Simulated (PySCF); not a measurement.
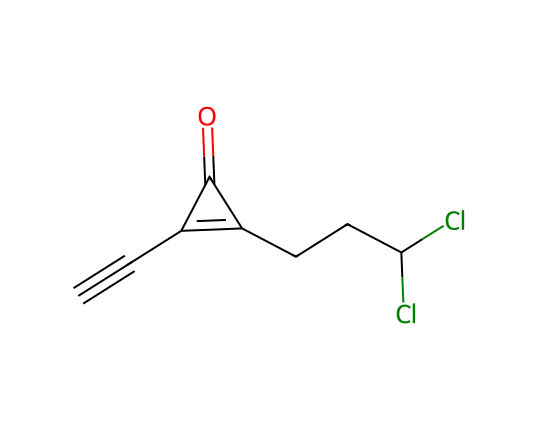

Skeletal drawing of a molecule.

Question: Give its SMILES.

Answer: C#Cc1c(CCC(Cl)Cl)c1=O

Question: Give the formula, hydrogens included.

Answer: C8H6Cl2O.

The parts below concern this one geometry. Atoms keep their numbers from picture to picture. The geometry was computed by an optimisation with PBE0-D3(BJ)/def2-SVP. No frequency run is at hand to confirm it as a minimum.

**NMR shielding**

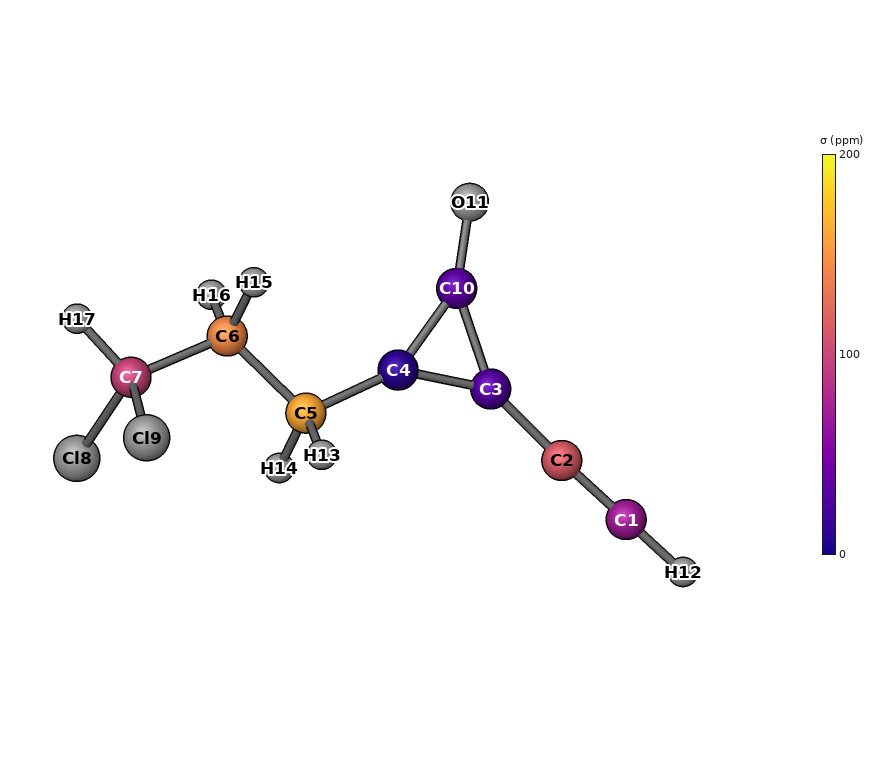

Atoms are coloured by their isotropic NMR shieldings (C only, the others grey). No frequency run is at hand to confirm it as a minimum. Properties computed with GIAO PBE0/pcSseg-1 NMR shielding, non-relativistic, IEF-PCM benzene (PySCF 2.14.0).

List the isotropic NMR shieldings of the C atoms.

| atom | σ (ppm) |
| --- | --- |
| C1 | 71.9 |
| C2 | 115.0 |
| C3 | 30.7 |
| C4 | 11.7 |
| C5 | 160.8 |
| C6 | 143.8 |
| C7 | 97.9 |
| C10 | 33.8 |

**Electronic properties**

No frequency run is at hand to confirm it as a minimum. Properties computed with PBE0/pcSseg-1 in chloroform (IEF-PCM) (PySCF 2.14.0).

Question: Estimate the dipole moment.

Answer: 3.03 D.

Question: Estimate the LUMO energy (Kohn–Sham orbital).

Answer: −1.90 eV.

Question: What is the HOMO energy (Kohn–Sham orbital)?

Answer: −7.14 eV.

**Charges**

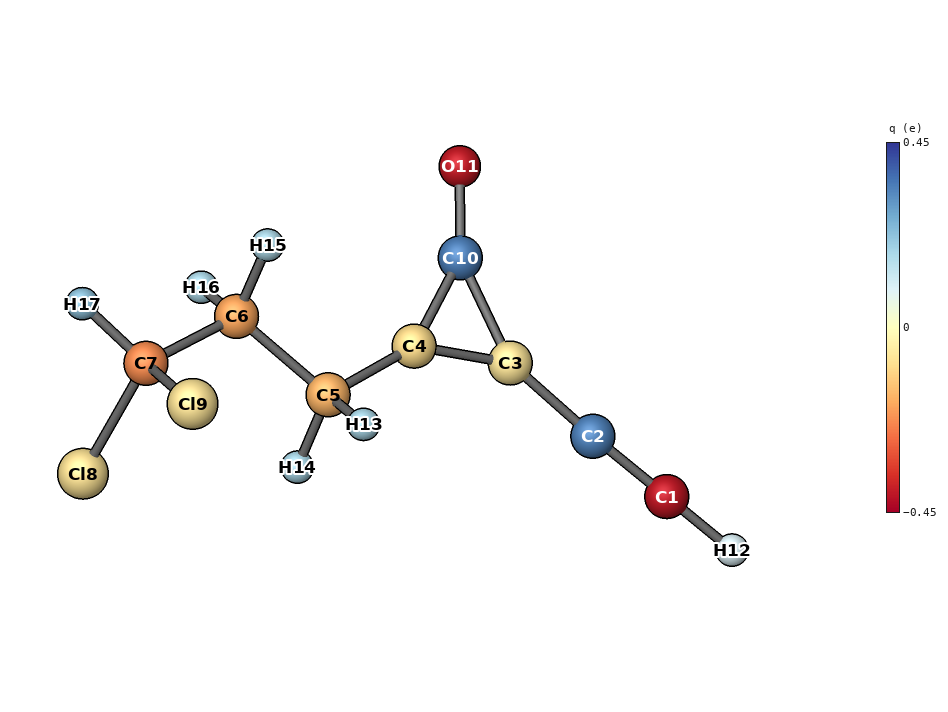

Atoms are coloured by their Mulliken charges. No frequency run is at hand to confirm it as a minimum. Properties computed with PBE0/pcSseg-1 in benzene (IEF-PCM) (PySCF 2.14.0).

Question: Which atom carries the highest charge (most positive or least negative)?

Answer: C2, C10 (0.34 e).

Question: And the lowest?

Answer: C1, O11 (−0.40 e).

Give the Mulliken charges atom by atom.

```csv
atom,value (e)
C1,−0.40
C2,0.34
C3,−0.07
C4,−0.09
C5,−0.16
C6,−0.19
C7,−0.22
Cl8,−0.07
Cl9,−0.07
C10,0.34
O11,−0.40
H12,0.09
H13,0.18
H14,0.18
H15,0.17
H16,0.17
H17,0.22
```

**Bond orders**

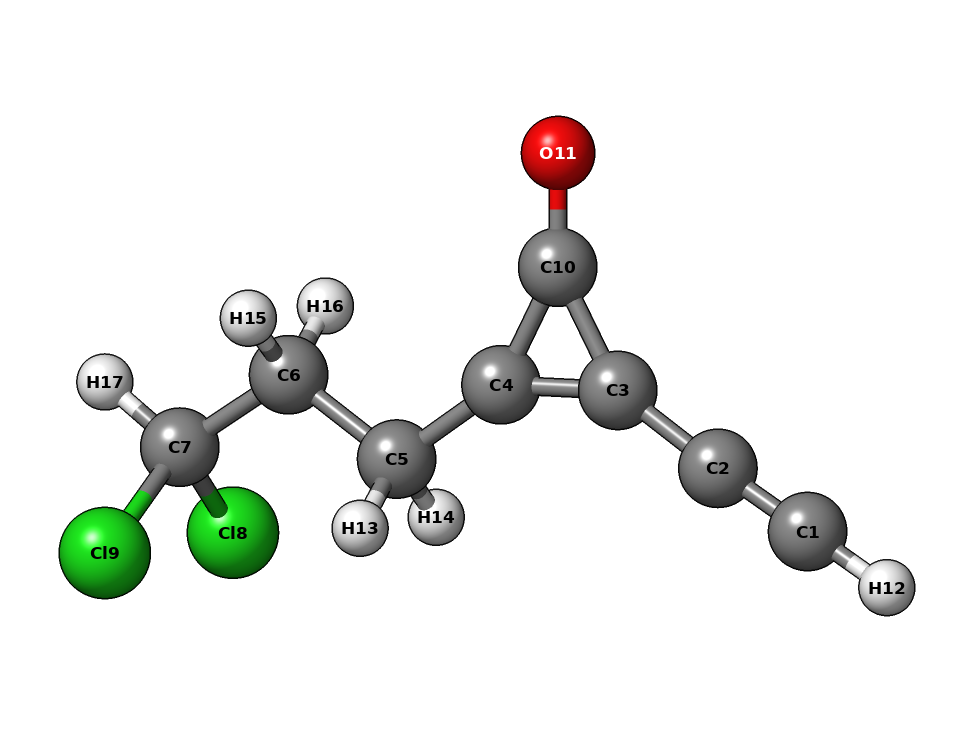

Every bond is drawn as one stick. No frequency run is at hand to confirm it as a minimum. Computed with PBE0/pcSseg-1 in benzene (IEF-PCM) (PySCF 2.14.0).

List the Mayer bond orders of C1–C2, C2–C3, C3–C4, C3–C10, C4–C5, C4–C10, C5–C6, C6–C7, C7–Cl8, C7–Cl9, C10–O11 (bonds between heavy atoms, one of each equivalent set). Atoms whose distances differ by more than 0.02 Å in this geometry are listed apart.

```csv
bond,Mayer order,length (Å)
C1–C2,2.25,1.215
C2–C3,0.92,1.398
C3–C4,1.18,1.359
C3–C10,0.94,1.446
C4–C5,1.09,1.475
C4–C10,1.01,1.423
C5–C6,1.01,1.522
C6–C7,0.99,1.513
C7–Cl8,1.00,1.785
C7–Cl9,1.00,1.784
C10–O11,2.02,1.199
```

Mulliken values depend strongly on the basis set and can even reverse the polarity of a bond.

Wall times with 17 atoms in the input: PBE0/pcSseg-1 NMR shielding (2 runs), 1.8 to 1.9 min each; PBE0-D3(BJ)/def2-SVP geometry optimisation, 2.9 min. They ran on one thread (processor not recorded). This isn't a like-for-like benchmark.
